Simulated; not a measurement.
# The substitutional impurity Si_Ga in GaN (F-43m) at charge −1

One charge state (−1) of a substitutional impurity in GaN (F-43m), run in a cell of 54 host atoms with 1 Ga taken out and 1 Si put in.

Main program and level: unnamed code; plane-wave PAW DFT, r2SCAN; relaxation and single points of a defect supercell at fixed charge in a uniform background.

## (1) Set-up

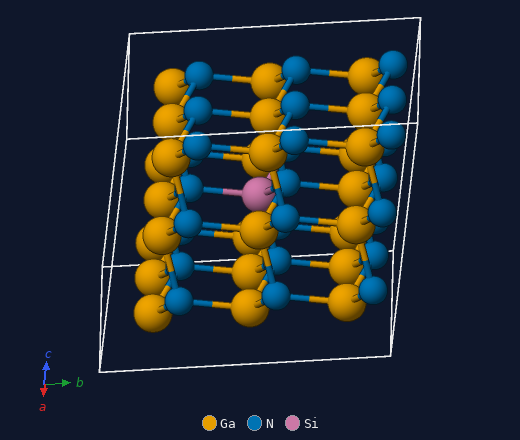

Start, viewed slightly off an axis; gallium orange, nitrogen blue, silicon pink.

The cell holds 54 atoms: 26 Ga, 27 N and 1 Si. Cell: a = 9.542 Å, b = 9.542 Å, c = 9.542 Å, α = 60.0°, β = 60.0°, γ = 60.0°. It derives from GaN (space group F-43m). Nearest the centre at fractional (0.333, 0.667, 0.667): Si35 at 0.00 Å, N30 at 1.95 Å, N18 at 1.95 Å, N34 at 1.95 Å, N36 at 1.95 Å, Ga33 at 3.18 Å, Ga51 at 3.18 Å, Ga29 at 3.18 Å. The cell carries charge −1.

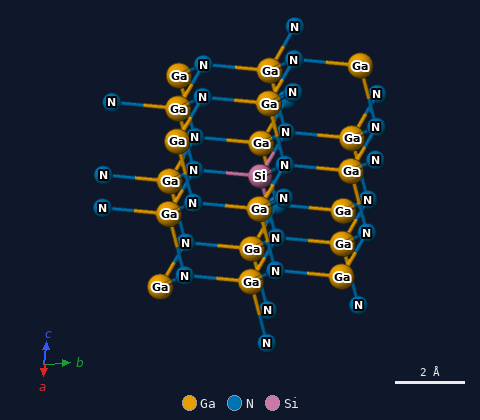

The atoms within 5 Å of the centre.

Structure file:

```xyz
54
Lattice="0.0000 6.7473 6.7473 6.7473 0.0000 6.7473 6.7473 6.7473 0.0000" Properties=species:S:1:pos:R:3 pbc="T T T"
Ga    0.0000    0.0000    0.0000
N     1.1245    1.1245    1.1245
Ga    2.2491    2.2491    0.0000
N     3.3736    3.3736    1.1245
Ga    4.4982    4.4982    0.0000
N     5.6227    5.6227    1.1245
Ga    2.2491    0.0000    2.2491
N     3.3736    1.1245    3.3736
Ga    4.4982    2.2491    2.2491
N     5.6227    3.3736    3.3736
Ga    6.7473    4.4982    2.2491
N     7.8718    5.6227    3.3736
Ga    4.4982    0.0000    4.4982
N     5.6227    1.1245    5.6227
Ga    6.7473    2.2491    4.4982
N     7.8718    3.3736    5.6227
Ga    8.9964    4.4982    4.4982
N    10.1209    5.6227    5.6227
Ga    0.0000    2.2491    2.2491
N     1.1245    3.3736    3.3736
Ga    2.2491    4.4982    2.2491
N     3.3736    5.6227    3.3736
Ga    4.4982    6.7473    2.2491
N     5.6227    7.8718    3.3736
Ga    2.2491    2.2491    4.4982
N     3.3736    3.3736    5.6227
Ga    4.4982    4.4982    4.4982
N     5.6227    5.6227    5.6227
Ga    6.7473    6.7473    4.4982
N     7.8718    7.8718    5.6227
Ga    4.4982    2.2491    6.7473
N     5.6227    3.3736    7.8718
Ga    6.7473    4.4982    6.7473
N     7.8718    5.6227    7.8718
Si    8.9964    6.7473    6.7473
N    10.1209    7.8718    7.8718
Ga    0.0000    4.4982    4.4982
N     1.1245    5.6227    5.6227
Ga    2.2491    6.7473    4.4982
N     3.3736    7.8718    5.6227
Ga    4.4982    8.9964    4.4982
N     5.6227   10.1209    5.6227
Ga    2.2491    4.4982    6.7473
N     3.3736    5.6227    7.8718
Ga    4.4982    6.7473    6.7473
N     5.6227    7.8718    7.8718
Ga    6.7473    8.9964    6.7473
N     7.8718   10.1209    7.8718
Ga    4.4982    4.4982    8.9964
N     5.6227    5.6227   10.1209
Ga    6.7473    6.7473    8.9964
N     7.8718    7.8718   10.1209
Ga    8.9964    8.9964    8.9964
N    10.1209   10.1209   10.1209
```

Screening for the image-charge correction: ε∞ = 6.00, ε0 = 10.56, computed on the host (DFPT, PBEsol, on the r2SCAN cell), and a cell off the functional's own equilibrium shifts the ionic part.

The cell's shortest repeat is 9.5 Å.

The total moment is held at 2 μB.

## (2) Relaxing the atoms, r2SCAN

Each atom starts 0.05 Å or so off its site in a random direction: a symmetric start keeps its symmetry, and would miss off-centre moves and Jahn–Teller distortions. Forces are taken on a 2×2×2 shifted mesh. The cell holds 1 electron more than the neutral one, with a uniform background that keeps it neutral on the whole. The moment is locked at 2 μB to get this spin state; other moments, where tried, are runs of their own.

The input, qm1_M2.relax/input.yaml:

```yaml
crystal:
  lattice:
    - [0.0, 6.74729083, 6.74729083]
    - [6.74729083, 0.0, 6.74729083]
    - [6.74729083, 6.74729083, 0.0]
  atoms:
    - { symbol: Ga, position: [0.0, 0.0, 0.0] }
    - { symbol: "N", position: [0.08333333, 0.08333333, 0.08333333] }
    - { symbol: Ga, position: [0.0, 0.0, 0.33333333] }
    - { symbol: "N", position: [0.08333333, 0.08333333, 0.41666667] }
    - { symbol: Ga, position: [0.0, 0.0, 0.66666667] }
    - { symbol: "N", position: [0.08333333, 0.08333333, 0.75] }
    - { symbol: Ga, position: [0.0, 0.33333333, 0.0] }
    - { symbol: "N", position: [0.08333333, 0.41666667, 0.08333333] }
    - { symbol: Ga, position: [0.0, 0.33333333, 0.33333333] }
    - { symbol: "N", position: [0.08333333, 0.41666667, 0.41666667] }
    - { symbol: Ga, position: [0.0, 0.33333333, 0.66666667] }
    - { symbol: "N", position: [0.08333333, 0.41666667, 0.75] }
    - { symbol: Ga, position: [0.0, 0.66666667, 0.0] }
    - { symbol: "N", position: [0.08333333, 0.75, 0.08333333] }
    - { symbol: Ga, position: [0.0, 0.66666667, 0.33333333] }
    - { symbol: "N", position: [0.08333333, 0.75, 0.41666667] }
    - { symbol: Ga, position: [0.0, 0.66666667, 0.66666667] }
    - { symbol: "N", position: [0.08333333, 0.75, 0.75] }
    - { symbol: Ga, position: [0.33333333, 0.0, 0.0] }
    - { symbol: "N", position: [0.41666667, 0.08333333, 0.08333333] }
    - { symbol: Ga, position: [0.33333333, 0.0, 0.33333333] }
    - { symbol: "N", position: [0.41666667, 0.08333333, 0.41666667] }
    - { symbol: Ga, position: [0.33333333, 0.0, 0.66666667] }
    - { symbol: "N", position: [0.41666667, 0.08333333, 0.75] }
    - { symbol: Ga, position: [0.33333333, 0.33333333, 0.0] }
    - { symbol: "N", position: [0.41666667, 0.41666667, 0.08333333] }
    - { symbol: Ga, position: [0.33333333, 0.33333333, 0.33333333] }
    - { symbol: "N", position: [0.41666667, 0.41666667, 0.41666667] }
    - { symbol: Ga, position: [0.33333333, 0.33333333, 0.66666667] }
    - { symbol: "N", position: [0.41666667, 0.41666667, 0.75] }
    - { symbol: Ga, position: [0.33333333, 0.66666667, 0.0] }
    - { symbol: "N", position: [0.41666667, 0.75, 0.08333333] }
    - { symbol: Ga, position: [0.33333333, 0.66666667, 0.33333333] }
    - { symbol: "N", position: [0.41666667, 0.75, 0.41666667] }
    - { symbol: Si, position: [0.33333333, 0.66666667, 0.66666667] }
    - { symbol: "N", position: [0.41666667, 0.75, 0.75] }
    - { symbol: Ga, position: [0.66666667, 0.0, 0.0] }
    - { symbol: "N", position: [0.75, 0.08333333, 0.08333333] }
    - { symbol: Ga, position: [0.66666667, 0.0, 0.33333333] }
    - { symbol: "N", position: [0.75, 0.08333333, 0.41666667] }
    - { symbol: Ga, position: [0.66666667, 0.0, 0.66666667] }
    - { symbol: "N", position: [0.75, 0.08333333, 0.75] }
    - { symbol: Ga, position: [0.66666667, 0.33333333, 0.0] }
    - { symbol: "N", position: [0.75, 0.41666667, 0.08333333] }
    - { symbol: Ga, position: [0.66666667, 0.33333333, 0.33333333] }
    - { symbol: "N", position: [0.75, 0.41666667, 0.41666667] }
    - { symbol: Ga, position: [0.66666667, 0.33333333, 0.66666667] }
    - { symbol: "N", position: [0.75, 0.41666667, 0.75] }
    - { symbol: Ga, position: [0.66666667, 0.66666667, 0.0] }
    - { symbol: "N", position: [0.75, 0.75, 0.08333333] }
    - { symbol: Ga, position: [0.66666667, 0.66666667, 0.33333333] }
    - { symbol: "N", position: [0.75, 0.75, 0.41666667] }
    - { symbol: Ga, position: [0.66666667, 0.66666667, 0.66666667] }
    - { symbol: "N", position: [0.75, 0.75, 0.75] }
  host:
    repeats: [3, 3, 3]
    atoms:
      - { symbol: Ga, position: [0.0, 0.0, 0.0] }
      - { symbol: "N", position: [0.25, 0.25, 0.25] }
total_charge: -1
basis:
  ecutwfc: 500
  xc_grid: 2
hamiltonian:
  xc: r2scan
  pseudopotentials: { kind: paw, paw: { folder: soft_1 } }
kpoints:
  mp_grid: { grid: [2, 2, 2], shift: [0.5, 0.5, 0.5] }
magnetization:
  spin_polarized: true
  initial_magnetization: 2
  spin_locking: { lock_magnetization: hard }
scf:
  occupations: { method: fixed }
  max_iter: 60
output:
  forces: true
  charged_corrections:
    epsilon: 6.0
    static_epsilon: 10.56
    defect_position: [0.333333, 0.666667, 0.666667]
relax:
  f_tol: 0.02
  max_steps: 80
  random_displacement: { amplitude: 0.05, seed: 5164 }
checkpoint:
  write: "../qm1_M2.relax.run"
  compress: false
  write_wavefunctions: true
  write_every: 100000
```

Run with:

```
dft run input.yaml --threads 4 --pin off --max-ram 15073MiB --backend cpu --events-out ev --progress --plain --runs-dir out
```

Numbers of over 12 decimals in the logs are rounded to 6 here.

Log:

```text
[... repeated set-up lines and file paths are left out, and long positions are rounded to six places ...]
Warning: This run holds its total moment fixed (magnetization.spin_locking.lock_magnetization: hard) and mixes its density by anderson or broyden (scf.mixing.algorithm, typed or taken by auto). [...]
Engine: dft, aarch64-unknown-linux-gnu
Pseudopotentials: kind: paw
Pseudopotential: Ga, paw, valence charge 13, recommended cutoff 500 eV (meta_gga), soft_1/Ga.paw
Pseudopotential: N, paw, valence charge 5, recommended cutoff 500 eV (meta_gga), soft_1/N.paw
Pseudopotential: Si, paw, valence charge 4, recommended cutoff 500 eV (meta_gga), soft_1/Si.paw
Functional definition: r2SCAN
  parameter k0 = 0.174
  parameter k1 = 0.065
  parameter a1 = 4.9479
  exchange = r2scan_x(k0 = k0, k1 = k1, a1 = a1)
  correlation = r2scan_c
Crystal: 54 atoms, lattice volume = 614.353 Å³
Basis set: ecut = 500 eV, 15593 PW (Γ), exchange–correlation on 144×144×144 points (8 copies of the dense FFT grid, shifted against one another)
Bands: 294, of which v1, the nominal top of the filled ones, is band 239 counted from 1 (238 counted from 0)
Symmetry: 1 space group operations
k-points: 4 of 8 (time reversal used)
Non-local potential: Ga, projectors of the file, l = 0: 2, l = 1: 2, l = 2: 3, l = 3: 1
Non-local potential: N, projectors of the file, l = 0: 2, l = 1: 2, l = 2: 1
Non-local potential: Si, projectors of the file, l = 0: 2, l = 1: 2, l = 2: 1
PAW form: soft (Blöchl's): semilocal exchange-correlation on the pseudo side does not see the compensation charge
PAW frozen core: Ga, regenerated for the run's functional (the file was generated under x = pbe(κ = 0.804, μ = 0.219515), c = pbe(β = 0.066725))
PAW frozen core: N, regenerated for the run's functional (the file was generated under x = pbe(κ = 0.804, μ = 0.219515), c = pbe(β = 0.066725))
PAW frozen core: Si, regenerated for the run's functional (the file was generated under x = pbe(κ = 0.804, μ = 0.219515), c = pbe(β = 0.066725))
PAW one-centre angular grid: Ga, 590 points (default); XC on 160 Gauss nodes
PAW one-centre angular grid: N, 302 points (default); XC on 160 Gauss nodes
PAW one-centre angular grid: Si, 302 points (default); XC on 160 Gauss nodes
Initial density: superposition of atomic densities (chi_scale 0.1, normalization cell, long waves kept (reshape's long-wave potential 0.13 eV rms))
Starting moments: Σ|m| = 2 μB on 54 of 54 sites
Initial wavefunctions: pseudopotential atomic-orbital guess
Functional: x = r2scan, c = r2scan; τ floored in thin density (d = 2e-4 eV/Å³)
SCF iter   1: F=—  HF=-109606.796936 eV  |F-HF|=—  |Δ(HF+E_count)|=         —  Δρ=5.70e-2 (↑5.29e-2 ↓5.70e-2)  dr2=6.67e1  dr2_τ=1.98e0  dr2_m=9.90e-2  M=2.000 μB ∫|m|=2.071 μB  β_m=1.20  ethr=3.10e-3  ⟨swp⟩=4.0  Hψ=6360  notcnv=0  defer=390
preconditioner: auto → Resta (q_TF=auto, 2.617 Å⁻¹)  ε∞=4.4  [insulator: Δε(μ)=0.121 eV  Ē_g=17.689 eV  n_scr=168 (ndim 8)  ℏωp=32.8 eV  f_vac=0.000  ε∞_Penn≈4.4]
spin=Collinear: Resta preconditioning applied to the charge; magnetization (m = ρ↑ − ρ↓) channel mixes plain (no charge-response kernel on spin).
SCF iter   2: F=—  HF=-109596.321059 eV  |F-HF|=—  |Δ(HF+E_count)|=    1.05e1  Δρ=3.50e-2 (↑3.50e-2 ↓3.41e-2)  dr2=2.27e1  dr2_τ=1.03e-1  dr2_m=6.66e-3  M=2.000 μB ∫|m|=2.075 μB  β_m=1.20  ethr=3.10e-3  ⟨swp⟩=2.0  Hψ=3846  notcnv=0  defer=408  κ⁻¹=1.0e0(r=1)
SCF iter   3: F=—  HF=-109594.884724 eV  |F-HF|=—  |Δ(HF+E_count)|=    1.44e0  Δρ=1.73e-2 (↑1.64e-2 ↓1.73e-2)  dr2=3.66e0  dr2_τ=2.20e-2  dr2_m=6.35e-3  M=2.000 μB ∫|m|=2.041 μB  β_m=1.20  ethr=3.10e-3  ⟨swp⟩=2.6  Hψ=3894  notcnv=0  defer=407  κ⁻¹=8.0e-2(r=2)
SCF iter   4: F=—  HF=-109594.968089 eV  |F-HF|=—  |Δ(HF+E_count)|=   8.34e-2  Δρ=9.78e-3 (↑9.78e-3 ↓9.44e-3)  dr2=1.17e0  dr2_τ=1.15e-2  dr2_m=9.65e-4  M=2.000 μB ∫|m|=2.038 μB  β_m=1.20  ethr=7.66e-4  ⟨swp⟩=2.1  Hψ=2598  notcnv=0  defer=416  κ⁻¹=1.0e-2(r=3)
SCF iter   5: F=—  HF=-109594.922848 eV  |F-HF|=—  |Δ(HF+E_count)|=   4.52e-2  Δρ=1.96e-3 (↑1.96e-3 ↓1.72e-3)  dr2=6.56e-2  dr2_τ=4.78e-4  dr2_m=1.31e-3  M=2.000 μB ∫|m|=2.044 μB  β_m=1.20  ethr=2.45e-4  ⟨swp⟩=2.9  Hψ=3103  notcnv=0  defer=423  κ⁻¹=8.3e-4(r=4)
SCF iter   6: F=—  HF=-109594.946345 eV  |F-HF|=—  |Δ(HF+E_count)|=   2.35e-2  Δρ=1.58e-3 (↑1.38e-3 ↓1.58e-3)  dr2=2.67e-2  dr2_τ=1.66e-4  dr2_m=1.75e-4  M=2.000 μB ∫|m|=2.049 μB  β_m=1.20  ethr=1.37e-5  ⟨swp⟩=3.0  Hψ=3102  notcnv=0  defer=424  κ⁻¹=3.5e-4(r=5)
SCF iter   7: F=—  HF=-109594.965640 eV  |F-HF|=—  |Δ(HF+E_count)|=   1.93e-2  Δρ=7.76e-4 (↑7.76e-4 ↓7.08e-4)  dr2=5.98e-3  dr2_τ=3.10e-5  dr2_m=6.13e-5  M=2.000 μB ∫|m|=2.047 μB  β_m=1.20  ethr=5.58e-6  ⟨swp⟩=2.8  Hψ=3890  notcnv=0  defer=424  κ⁻¹=4.5e-5(r=6)
SCF iter   8: F=—  HF=-109594.968905 eV  |F-HF|=—  |Δ(HF+E_count)|=   3.27e-3  Δρ=2.62e-4 (↑2.18e-4 ↓2.62e-4)  dr2=9.35e-4  dr2_τ=5.68e-6  dr2_m=1.55e-5  M=2.000 μB ∫|m|=2.045 μB  β_m=1.20  ethr=1.25e-6  ⟨swp⟩=2.5  Hψ=4280  notcnv=0  defer=424  κ⁻¹=1.7e-5(r=7)
SCF iter   9: F=—  HF=-109594.968952 eV  |F-HF|=—  |Δ(HF+E_count)|=   4.64e-5  Δρ=9.22e-5 (↑8.49e-5 ↓9.22e-5)  dr2=1.04e-4  dr2_τ=1.05e-6  dr2_m=4.66e-6  M=2.000 μB ∫|m|=2.046 μB  β_m=1.20  ethr=1.96e-7  ⟨swp⟩=2.4  Hψ=3883  notcnv=0  defer=424  κ⁻¹=3.8e-6(r=8)
[...]
relax step   7: F+E_penalty+E_count = -109596.97932143 eV  Δ(F+E_penalty+E_count) = +4.462e-4 eV  max|allowed force component| = 6.196e-2 eV/Å  Δτ_max = 0.0110 Å  (8 SCF iters, rejected (line search))
[...]
relax step   8: F+E_penalty+E_count = -109596.98015307 eV  Δ(F+E_penalty+E_count) = -3.855e-4 eV  max|allowed force component| = 1.969e-3 eV/Å  Δτ_max = 0.0044 Å  (8 SCF iters, accepted)
NSCF: frozen V_eff on 4 k-points
the band table was solved once a step of the walk had ended and its energy, with any forces and stress, was formed, with the checks that follow a solve (9272 applications of the Hamiltonian). They found nothing against the state; [...]
iter 1 solved again at ethr=3.30e-12 eV; its pass at ethr=3.10e-3 eV (dr2=1.58e-8 eV) is discarded
SCF iter   1: F=—  HF=-109596.980153 eV  |F-HF|=—  |Δ(HF+E_count)|=         —  Δρ=9.36e-7 (↑9.36e-7 ↓9.18e-7)  dr2=1.58e-8  dr2_τ=8.25e-11  dr2_m=3.27e-11  M=2.000 μB ∫|m|=2.066 μB  β_m=1.20  ethr=3.30e-12  ⟨swp⟩=2.0  Hψ=8439  notcnv=0
SCF iter   2: F=-109596.980153 eV  HF=-109596.980153 eV  |F-HF|=1.41e-8  |Δ(HF+E_count)|=   1.40e-8  Δρ=7.28e-7 (↑7.17e-7 ↓7.28e-7)  dr2=9.64e-9  dr2_τ=4.70e-11  dr2_m=2.68e-12  M=2.000 μB ∫|m|=2.066 μB  ethr=3.30e-12  ⟨swp⟩=2.0  Hψ=4296  notcnv=0
SCF 9 converged in 2 iterations: F = -109596.980153 eV  dr2 = 9.64e-9
NSCF: frozen V_eff on 4 k-points
the band table was solved once a step of the walk had ended and its energy, with any forces and stress, was formed, with the checks that follow a solve (7162 applications of the Hamiltonian). They found nothing against the state; [...]
SCF converged after 2 iterations
Stability not checked: this state was not tested for a lower state beside it, because the mixer in use, unlike msr1, does not test its closes by its own steps (another_mixer; see scf.mixing.algorithm and scf.lower_state_search)
Magnetization: 2.0000 μB (240.0000 up, 238.0000 down)
Absolute magnetization: 2.0276 μB (∫|ρ↑−ρ↓|, with the PAW one-centre terms)
Spin contamination: 0.0013 ħ² per cell (⟨S²⟩ above its minimum at these occupations)
Per-site moments (μB) at R_I (Å): [(0.0044369, 0.802862), (0.019816, 0.801726), (0.00420349, 0.801999), [... 51 left out ...]
Free energy (F): -109596.980153 eV
Harris-Foulkes:  -109596.980153 eV  (|F-HF|=1.41e-8)
Internal energy: -109596.980153 eV  (E = F + TS)
E sigma→0 (E₀):  -109596.980153 eV
Fermi energy:    12.888067 (↑ 13.597376, ↓ 9.268247) eV
--- Per-component energies (eV) ---
  E_band       = -396.418901
  E_kinetic    = 6442.654579
  E_local      = -37497.130880  (includes V_loc(G=0)·N_el)
  E_nonlocal   = -1323.405455
  E_hartree    = 23669.167514
  E_xc         = -3135.813435
  E_vxc        = -3792.961054  (∫ρ·V_xc dr)
  E_paw        = -56321.370594  (= ΣΔE_a)
  E_vpaw       = -11770.899824  (= ΣTr[D̂ρ^β])
  E_aug_tail   = 0.000493  (compensation charges beyond the density's cutoff)
  E_vtau       = 206.987919  (kinetic-family band-sum trace: ∫τ·v_τ [+ j·A + Jᵃ·Aᵃ] dr)
  E_ewald      = -41413.227993
  E_core_change = -17.854382  (= ΣΔE_core)
  E_smearing   = -0.000000  (= −TS)
  E_closure    = 0.000000  (closes the sum)
  E_deformation_potential = -18.004581  (in the stress; not in F)
  Σ components = -109596.980153   (vs F -109596.980153, Δ=0.00e0)
--- Forces (eV/Å), atoms counted from 1 ---
  atom   1  Ga    -0.00015936    -0.00004338    -0.00088912
  atom   2  N      0.00001921    -0.00049366     0.00017461
  [... 14 atoms left out ...]
  atom  17  Ga     0.00038108    -0.00042468     0.00033077
  atom  18  N      0.00001830     0.00047753    -0.00071885
  [... 6 atoms left out ...]
  atom  25  Ga     0.00052519     0.00007994    -0.00048121
  [... 3 atoms left out ...]
  atom  29  Ga     0.00003773     0.00135615    -0.00015865
  atom  30  N      0.00128419    -0.00065603     0.00114562
  [... 2 atoms left out ...]
  atom  33  Ga     0.00033938    -0.00066818     0.00035606
  atom  34  N     -0.00014796     0.00064462    -0.00021791
  atom  35  Si    -0.00189265     0.00067112    -0.00163887
  atom  36  N      0.00077810    -0.00069476     0.00081477
  [... 10 atoms left out ...]
  atom  47  Ga    -0.00024720     0.00013604     0.00032791
  [... 7 atoms left out ...]
  max |Σ_I F_I| component: 5.60e-3 eV/Å
--- Charged-cell corrections in eV (Makov–Payne, q = -1.000 e, ε = 10.560) ---
  F (periodic)     = -109596.980153  (uncorrected; the corrections below are reported, never added to it)
  E_corr1          = +0.231646  (monopole, q²α_M/2εL)
  F Makov-Payne    = -109596.748507  (F + E_corr1; no measured alignment; for a localised charge, not one spread in a band: unchecked)
  no potential alignment in this run, which stands beside a crystal: run the host's input off dft write-host-input, and read the two finished runs by dft place-levels (neither reads a slab, a wire or a sheet, whose cell leaves a vacuum)
--- Band table (eV; the first three rows and the last of 8) ---
  k-point 0 ↑: bands = ["-7.6373", "-7.0785", "-6.7825", "-6.6492", [... 286 left out ...] "18.9279", "19.7143", "19.7629", "19.7629"]
  k-point 1 ↑: bands = ["-7.5659", "-7.0578", "-6.9018", "-6.7644", [... 286 left out ...] "18.9283", "19.0916", "19.4559", "19.4662"]
  [... further k-points left out ...]
--- Relaxed structure (8 steps of the walk, 7 accepted, 0 SCFs on fresh bases) ---
  F+E_penalty+E_count = -109596.98015307 eV   max|allowed force component| = 1.969e-3 eV/Å
  atoms:
    - { symbol: Ga, position: [0.001018, -0.000487, -0.000208] }
    - { symbol: N, position: [0.083466, 0.083248, 0.083539] }
    [... 14 atoms left out ...]
    - { symbol: Ga, position: [0.002595, 0.665263, 0.665558] }
    - { symbol: N, position: [0.105075, 0.742392, 0.742668] }
    [... 6 atoms left out ...]
    - { symbol: Ga, position: [0.334081, 0.334053, -0.000119] }
    [... 3 atoms left out ...]
    - { symbol: Ga, position: [0.333114, 0.334748, 0.665544] }
    - { symbol: N, position: [0.410232, 0.437221, 0.742663] }
    [... 2 atoms left out ...]
    - { symbol: Ga, position: [0.333127, 0.665262, 0.335027] }
    - { symbol: N, position: [0.410236, 0.742390, 0.437507] }
    - { symbol: Si, position: [0.333575, 0.665734, 0.666009] }
    - { symbol: N, position: [0.410027, 0.742154, 0.742462] }
    [... 10 atoms left out ...]
    - { symbol: Ga, position: [0.667452, 0.334054, 0.666509] }
    [... 7 atoms left out ...]
```

It took 19 min on 4 threads of Arm Neoverse V1, shared host; peak memory 6 GiB; 72 min of CPU time.

[end of part 1 of 2]

[Logs are printed without paths, hosts, clocks, repeated set-up lines and the standing remarks that a program may print on its own settings, such as how far it seeks lower states.]

[Hosts, paths, dates, database ids (printed as entryN), source tags and the programs' standing remarks are cut or masked in the printed files.]

[A defect's name tells the site on which it was built; relaxed atoms can leave that site.]

[For some hosts the program warned that the k-mesh of the response run may be too coarse for force constants and the static dielectric constant; such warnings are not shown here.]
